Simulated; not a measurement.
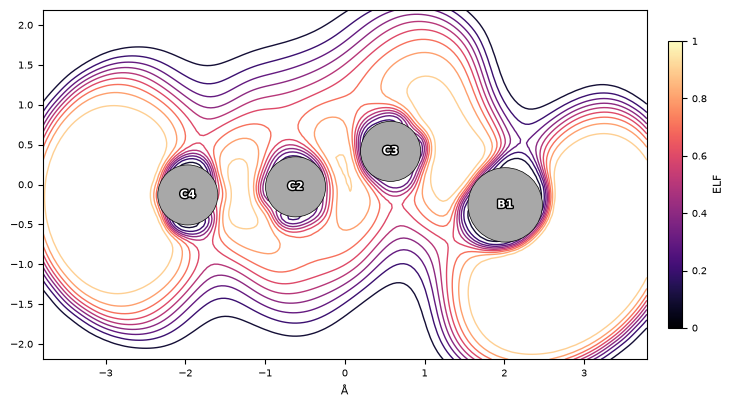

C3B (charge +1). ELF on the molecular plane. Grey discs cover the atomic cores.

Geometry: PBE-D4/def2-TZVP.

Theory: RKS PBE0-D4/def2-TZVP.

> Interpret the plot.

- The section cuts through B and C sites.
- C–C (1.27 Å): the ELF peaks at about 0.90 between the atoms (a multiple bond).
- C–B (1.59 Å): the ELF peaks at about 0.95 between the atoms, as expected for a shared electron pair.
- C–C (1.36 Å): the ELF peaks at about 0.95 between the atoms: localised, covalent bonding.
- The ELF also peaks beside B1 and C4, away from the bonds: lone-pair regions.

Timing: the PBE0-D4/def2-TZVP single point behind this (4 atoms in its input) needed 0.65 s of wall time on 4 threads of Arm Neoverse V1. The host was shared, and the program was a development build.
